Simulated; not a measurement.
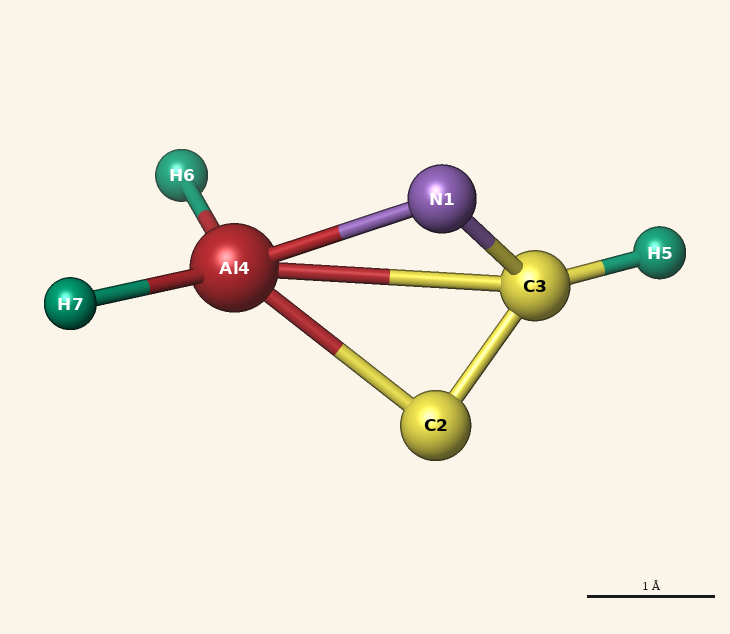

The view is orthographic, and the bar gives the scale. State: charge −1, singlet. Computed geometry: PBE0-D4/def2-TZVPD optimisation. No frequency run is at hand to confirm it as a minimum.

Reconstruct the coordinates (Å) as seen: x to the right, y up, z towards the viewer, origin at the mean of the atomic positions.

```xyz
7
C2H3AlN
N    0.60   0.58   0.83
C    0.55  -1.21  -0.04
C    1.34  -0.10  -0.08
Al  -1.04   0.04   0.07
H    2.32   0.16  -0.48
H   -1.45   0.77  -1.31
H   -2.33  -0.24   1.02
```

Time and hardware: the PBE0-D4/def2-TZVPD run behind this (7 atoms in its input) took 38 s of wall time on 2 threads of Arm Neoverse V1. The host was shared, and the program was a development build.
